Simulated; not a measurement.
# (PbS)3(AgBr)1 [001] superlattice, started as rocksalt type: phonons and vibrational spectra, part 2 of 2

Wanted: phonon frequencies of (PbS)3(AgBr)1 [001] superlattice, started as rocksalt type and what follows from them.

DFT PBEsol, scalar-relativistic, plane waves, PAW.

So far. Step 3 (Bringing the structure to rest, smearing width 0.1 eV): Little changed from the start: no atom moved by 0.005 Å and no cell edge by 0.1 %. The relaxed cell has a = 4.156, c = 11.618 Å (conventional setting).

The structure was built from a prototype and need not be the compound's stable phase.

## (4) Tight relaxation

Phonons need a cell at rest on their own settings, so the relaxation is repeated with tight tolerances on forces and stress on the k mesh and occupations of the first response run.

Input file input.yaml:

```yaml
crystal:
  lattice:
    - [2.9387984406, 2.9387984406, 0.0]
    - [-2.9387984406, 2.9387984406, 0.0]
    - [0.0, 0.0, 11.6179610849]
  atoms:
    - { symbol: Ag, position: [0.5, 0.5, 0.75] }
    - { symbol: Br, position: [0.0, 0.0, 0.75] }
    - { symbol: Pb, position: [0.0, 0.0, 0.0036972839] }
    - { symbol: Pb, position: [0.5, 0.5, 0.25] }
    - { symbol: Pb, position: [0.0, 0.0, 0.4963027161] }
    - { symbol: S, position: [0.5, 0.5, -0.0141854873] }
    - { symbol: S, position: [0.0, 0.0, 0.25] }
    - { symbol: S, position: [0.5, 0.5, 0.5141854873] }
kpoints:
  mp_grid: { grid: [8, 8, 4] }
hamiltonian:
  xc: pbesol
scf:
  occupations: { method: gaussian, width: 0.1 }
output:
  forces: true
  stress: true
  eigenvalues: true
relax:
  adjacent_minimum: "off"
  f_tol: 0.001
  max_steps: 60
  cell: { stress_tol: 0.01 }
```

The run is started by

```sh
$ dft run input.yaml --threads 8 --pin off --max-ram 14336MiB --backend cpu --events-out ev --progress --plain --runs-dir out
```

Numbers of over 12 decimals in the logs are rounded to 6 here.

What it wrote:

```text
[...]
Crystal: 8 atoms, lattice volume = 200.678 Å³
Basis set: ecut = 420 eV, 3919 PW (Γ), exchange–correlation on 60×60×160 points (8 copies of the dense FFT grid, shifted against one another)
Bands: 52, of which v1, the nominal top of the filled ones, is band 43 counted from 1 (42 counted from 0)
Symmetry: 16 space group operations
[...]
k-points: 45 of 256
[...]
- [-2.9387984406, 2.9387984406, 0.0]
    - [0.0, 0.0, 11.6179610849]
  atoms:
    - { symbol: Ag, position: [0.5, 0.5, 0.75] }
    - { symbol: Br, position: [0.0, 0.0, 0.75] }
    - { symbol: Pb, position: [0.0, 0.0, 0.0036972839] }
    - { symbol: Pb, position: [0.5, 0.5, 0.25] }
    - { symbol: Pb, position: [0.0, 0.0, 0.496303] }
    - { symbol: S, position: [0.5, 0.5, -0.0141854873] }
    - { symbol: S, position: [0.0, 0.0, 0.25] }
    - { symbol: S, position: [0.5, 0.5, 0.5141854873] }
[key lines of the parts left out:]
SCF converged after 9 iterations
Free energy (F): -48181.866135 eV
Fermi energy:    8.936877 eV
P = ⅓ Tr σ = 0.0008 GPa (0.008 kbar)
```

It took 8.8 s on 8 threads of Arm Neoverse V2, shared host; peak memory 0.99 GiB.

Little changed from the start: no atom moved by 0.005 Å and no cell edge by 0.1 %.

This step gave:

```yaml
pressure: 7.50e-4 GPa
```

The largest force component left is 0.68 meV/Å and the pressure is 0.001 GPa, within the tolerances set. The cell now holds 25.08 Å³/atom.

## (5) Zone-centre response

The zone centre is the only wavevector solved here; it holds the modes that light can see, as far as symmetry allows. No field response is asked, and the gap on the mesh is small against the smearing.

Edit input.yaml of step 4 so:

```diff
@@ -21,9 +21,4 @@
 output:
-  forces: true
-  stress: true
   eigenvalues: true
-relax:
-  adjacent_minimum: "off"
-  f_tol: 0.001
-  max_steps: 60
-  cell: { stress_tol: 0.01 }
+phonons:
+  method: dfpt
```

What it wrote:

```text
zone centre: on kpoints.mp_grid the ground state, and the responses unless they are solved on pairs of k-points, stand on 63 of the mesh's 256 k-points, reduced under 4 symmetry operations, with k and −k counted as one. Each operation leaves every solved displacement unchanged or reverses it
[...]
Crystal: 8 atoms, lattice volume = 200.678 Å³
Basis set: ecut = 420 eV, 3919 PW (Γ), exchange–correlation on 60×60×160 points (8 copies of the dense FFT grid, shifted against one another)
Bands: 52, of which v1, the nominal top of the filled ones, is band 43 counted from 1 (42 counted from 0)
Symmetry: 16 space group operations
k-points: 63 of 256 (irreducible under 4 space group operations, time reversal used)
[...]
SCF iter   1: F=—  HF=-48181.885129 eV  |F-HF|=—  |Δ(HF+E_count)|=         —  Δρ=4.73e-3  dr2=8.13e-2  ethr=1.77e-3  ⟨swp⟩=9.0  Hψ=14533  notcnv=0  defer=1
[...]
SCF iter  14: F=-48181.866135 eV  HF=-48181.866135 eV  |F-HF|=7.28e-12  |Δ(HF+E_count)|=  2.18e-11  Δρ=3.14e-8  dr2=2.65e-12  ethr=1.00e-12  ⟨swp⟩=11.5  Hψ=17763  notcnv=0
SCF 1 converged in 14 iterations: F = -48181.866135 eV  dr2 = 2.65e-12
[...]
DFPT response loops at Γ: preconditioner auto → Kerker (q_TF=auto, 2.369 Å⁻¹) (partly filled bands, converged f_vac=0.001); β = 1.00, the filter's whole step (`scf.mixing.beta` (0.50) is not read by the response loops under this deck's `scf.mixing.preconditioner`; to damp them name `kerker` or `kerker_dos`, under which they read `scf.mixing.beta`, and type it under 1.00, their step now; both keys bind the ground state too); Broyden in place of MSR1
SCF converged after 14 iterations
Free energy (F): -48181.866135 eV
[...]
Internal energy: -48181.865253 eV  (E = F + TS)
E sigma→0 (E₀):  -48181.865694 eV
Entropy (-TS):   -0.000882 eV (-0.110 meV/atom)
Fermi energy:    8.936877 eV
[...]
--- Band table (eV; the first three rows and the last of 63) ---
  k-point 0: bands = [... 39 lower, 6.3866, 6.3866, 6.5047, 6.7344, 10.0510, 11.4433, 11.5737, 12.4390, ... 5 higher]
  k-point 1: bands = [... 39 lower, 6.4127, 6.4127, 6.6386, 6.9281, 10.0362, 11.1540, 12.4467, 12.4624, ... 5 higher]
  k-point 2: bands = [... 39 lower, 6.4335, 6.4335, 6.7073, 7.1676, 9.6905, 12.1725, 12.3379, 12.4549, ... 5 higher]
  k-point 62: bands = [... 39 lower, 5.6251, 5.8967, 6.4214, 6.8091, 9.9645, 12.2706, 12.2706, 12.5305, ... 5 higher]
--- Phonons (Γ-DFPT): 12 representative perturbations + reference, on 63 of 256 k-points (Σ response iterations 39) ---
  k mesh reduced under 4 symmetry operations, with k and −k counted as one. Each operation leaves every solved displacement unchanged or reverses it
  ASR residual: 9.295e-5 → 0.000e0 eV/Å²; symmetrization residual: 1.731e-5 eV/Å²
  ASR residual per site (eV/Å²): 4.17e-5 9.29e-5 1.41e-5 6.55e-5 1.41e-5 2.14e-5 5.54e-5 2.14e-5
  Γ frequencies (cm⁻¹): 0.00 0.00 0.00 25.53 25.53 27.20 27.20 28.65 39.12 39.12 61.63 61.63 61.65 85.84 92.00 92.00 92.42 97.85 97.85 103.93 103.93 131.79 158.91 214.34
  non-analytic LO–TO correction: not included (Born effective charges unavailable; polar crystals: no LO–TO splitting at Γ)
```

Run time: 1.9 min. Hardware: 8 threads; peak memory 2.6 GiB; 15 min of CPU time.

Numbers from this step:

```
sum-rule residual before enforcement                    : 9.29e-5 eV/Å²
point group                                             : 4/mmm
highest optical mode at the zone centre (no LO-TO term) : 214.3 cm⁻¹
lowest optical zone-centre mode                         : 25.53 cm⁻¹
```

Without the LO-TO term. Patterns of degenerate modes are one choice out of their space. The modes at Γ (shares of kinetic energy by element, %):

| mode | frequency (cm⁻¹) | symmetry | Ag % | Br % | Pb % | S % |
| --- | --- | --- | --- | --- | --- | --- |
| 1 | 0.0 | acoustic | 12 | 9 | 69 | 11 |
| 2 | 0.0 | acoustic | 12 | 9 | 69 | 11 |
| 3 | 0.0 | acoustic | 12 | 9 | 69 | 11 |
| 4 | 25.5 | Eu | 43 | 33 | 24 | 1 |
| 5 | 25.5 | Eu | 43 | 33 | 24 | 1 |
| 6 | 27.2 | Eg | 0 | 0 | 96 | 4 |
| 7 | 27.2 | Eg | 0 | 0 | 96 | 4 |
| 8 | 28.6 | A2u | 52 | 11 | 32 | 6 |
| 9 | 39.1 | Eu | 2 | 0 | 92 | 6 |
| 10 | 39.1 | Eu | 2 | 0 | 92 | 6 |
| 11 | 61.6 | Eu | 37 | 31 | 4 | 28 |
| 12 | 61.6 | Eu | 37 | 31 | 4 | 28 |
| 13 | 61.6 | A2u | 33 | 0 | 57 | 10 |
| 14 | 85.8 | A1g | 0 | 0 | 89 | 11 |
| 15 | 92.0 | Eu | 6 | 26 | 5 | 62 |
| 16 | 92.0 | Eu | 6 | 26 | 5 | 62 |
| 17 | 92.4 | A2u | 1 | 1 | 24 | 74 |
| 18 | 97.8 | Eg | 0 | 0 | 4 | 96 |
| 19 | 97.8 | Eg | 0 | 0 | 4 | 96 |
| 20 | 103.9 | Eu | 0 | 2 | 6 | 92 |
| 21 | 103.9 | Eu | 0 | 2 | 6 | 92 |
| 22 | 131.8 | A2u | 2 | 66 | 17 | 15 |
| 23 | 158.9 | A1g | 0 | 0 | 11 | 89 |
| 24 | 214.3 | A2u | 0 | 14 | 2 | 85 |

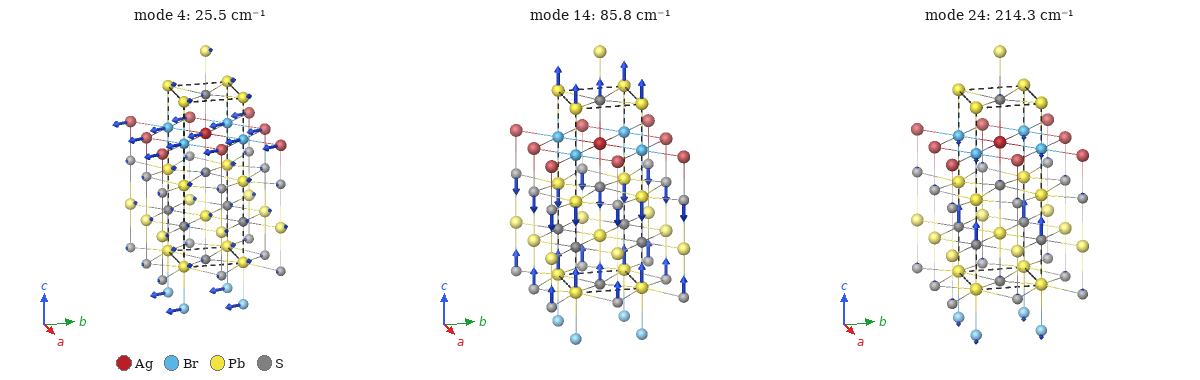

Displacement patterns of modes 4, 14 and 24 at Γ; arrows are exaggerated. Some periodic images of atoms are drawn too.

Before it was imposed, the acoustic sum rule was missed by 9.3e-5 eV/Å². Small misses are needed for a sound result but don't prove that mesh and cutoff are converged. The lowest optical mode is real, 25.5 cm⁻¹.

## (6) Another isotope, element Ag, natural mass 107.868 amu

An isotope changes the mass and not the force constants, so no new electronic calculation is needed; the shifts show which modes move this element.

The same force constants with the mass of Ag changed from 107.868 to 108.905 u (phonopy, no LO-TO term). Both lists are sorted by frequency; levels can cross, so a row need not hold one and the same mode. Modes under 3 cm⁻¹ are left out. Isotope shifts, by row:

```
    q  rank  natural mass (cm⁻¹)  changed mass (cm⁻¹)
0 0 0     4                25.53                25.48
0 0 0     5                25.53                25.48
0 0 0     6                 27.2                 27.2
0 0 0     7                 27.2                 27.2
0 0 0     8                28.65                28.58
0 0 0     9                39.12                39.11
0 0 0    10                39.12                39.11
0 0 0    11                61.63                61.52
0 0 0    12                61.63                61.52
0 0 0    13                61.65                61.55
0 0 0    14                85.84                85.84
0 0 0    15                   92                91.97
0 0 0    16                   92                91.97
0 0 0    17                92.42                92.41
0 0 0    18                97.85                97.85
0 0 0    19                97.85                97.85
0 0 0    20                103.9                103.9
0 0 0    21                103.9                103.9
0 0 0    22                131.8                131.8
0 0 0    23                158.9                158.9
0 0 0    24                214.3                214.3
```

A mode of this element alone would shift by -0.48 %. The highest zone-centre frequency without the field goes from 214.3 to 214.3 cm⁻¹ (+0.0 %). The product of the frequency ratios over all optical modes at Γ is 0.987; the product rule, (m/m′)^(3k/2) (M′/M)^(3/2) with k = 1 such atoms and M the mass of the cell, gives 0.987.

## (7) Another isotope, element Br, natural mass 79.904 amu

The same for Br, from 79.90 to 80.92 u.

The same force constants with the mass of Br changed from 79.904 to 80.916 u (phonopy, no LO-TO term). Both lists are sorted by frequency; levels can cross, so a row need not hold one and the same mode. Modes under 3 cm⁻¹ are left out. Isotope shifts, by row:

```csv
q,rank,natural mass (cm⁻¹),changed mass (cm⁻¹)
0 0 0,4,25.53,25.48
0 0 0,5,25.53,25.48
0 0 0,6,27.2,27.2
0 0 0,7,27.2,27.2
0 0 0,8,28.65,28.63
0 0 0,9,39.12,39.12
0 0 0,10,39.12,39.12
0 0 0,11,61.63,61.51
0 0 0,12,61.63,61.51
0 0 0,13,61.65,61.65
0 0 0,14,85.84,85.84
0 0 0,15,92,91.85
0 0 0,16,92,91.85
0 0 0,17,92.42,92.41
0 0 0,18,97.85,97.85
0 0 0,19,97.85,97.85
0 0 0,20,103.9,103.9
0 0 0,21,103.9,103.9
0 0 0,22,131.8,131.2
0 0 0,23,158.9,158.9
0 0 0,24,214.3,214.2
```

A mode of this element alone would shift by -0.63 %. The highest zone-centre frequency without the field goes from 214.3 to 214.2 cm⁻¹ (-0.1 %). The product of the frequency ratios over all optical modes at Γ is 0.983; the product rule, (m/m′)^(3k/2) (M′/M)^(3/2) with k = 1 such atoms and M the mass of the cell, gives 0.983.

## (8) Isotope substitution, element Pb, natural mass 207.2 amu

The same for Pb, from 207.20 to 203.97 u.

A mode of this element alone would shift by +0.79 %. The highest zone-centre frequency without the field goes from 214.3 to 214.4 cm⁻¹ (+0.0 %). The product of the frequency ratios over all optical modes at Γ is 1.056; the product rule, (m/m′)^(3k/2) (M′/M)^(3/2) with k = 3 such atoms and M the mass of the cell, gives 1.056.

## (9) Another isotope, element S, natural mass 32.06 amu

The same for S, from 32.06 to 33.97 u.

The same force constants with the mass of S changed from 32.060 to 33.968 u (phonopy, no LO-TO term). Both lists are sorted by frequency; levels can cross, so a row need not hold one and the same mode. Modes under 3 cm⁻¹ are left out. Isotope shifts, by row:

```
    q  rank  natural mass (cm⁻¹)  changed mass (cm⁻¹)
0 0 0     4                25.53                25.53
0 0 0     5                25.53                25.53
0 0 0     6                 27.2                27.16
0 0 0     7                 27.2                27.16
0 0 0     8                28.65                 28.6
0 0 0     9                39.12                39.05
0 0 0    10                39.12                39.05
0 0 0    11                61.63                 61.1
0 0 0    12                61.63                 61.1
0 0 0    13                61.65                61.46
0 0 0    14                85.84                85.55
0 0 0    15                   92                90.39
0 0 0    16                   92                90.39
0 0 0    17                92.42                90.47
0 0 0    18                97.85                95.19
0 0 0    19                97.85                95.19
0 0 0    20                103.9                101.2
0 0 0    21                103.9                101.2
0 0 0    22                131.8                131.2
0 0 0    23                158.9                154.9
0 0 0    24                214.3                209.2
```

A mode of this element alone would shift by -2.85 %. The highest zone-centre frequency without the field goes from 214.3 to 209.2 cm⁻¹ (-2.4 %). The product of the frequency ratios over all optical modes at Γ is 0.778; the product rule, (m/m′)^(3k/2) (M′/M)^(3/2) with k = 3 such atoms and M the mass of the cell, gives 0.778.

## (10) Summary of results

- space group after relaxation (within 0.01 Å): P4/mmm
- volume per atom: 25.1 Å³
- gap on the k-mesh: 0.0281 eV
- highest optical mode at the zone centre (no LO-TO term): 214 cm⁻¹
- lowest optical zone-centre mode: 25.5 cm⁻¹
- imaginary modes at Γ (the only wavevector solved): none

What this shows: The structure is stable against zone-centre distortions, since no mode there is imaginary; other wavevectors were not solved, so zone-boundary instabilities are untested. The optical modes at Γ span 26 to 214 cm⁻¹. No dispersion was computed. The highest mode in this list at Γ, 214.3 cm⁻¹, is mostly motion of S (85 % of the kinetic energy). With no gap, or one that is small against the smearing, the frequencies hang on the k mesh and the smearing, most of all near Kohn anomalies. A semilocal functional can close a gap that the real compound would have, so the metallic treatment may be an artefact of the level. Spin-orbit coupling is left out, which can matter for the heavy elements here. The starting cell was built on a prototype and not taken from a measurement, so the phase need not exist. These are harmonic frequencies at zero temperature: anharmonic shifts, linewidths and thermal expansion are left out.

[Logs are printed without paths, hosts, clocks, repeated set-up lines and the standing remarks that a program may print on its own settings, such as how far it seeks lower states.]

[Hosts, paths, dates, database ids (printed as entryN), source tags and the programs' standing remarks are cut or masked in the printed files.]
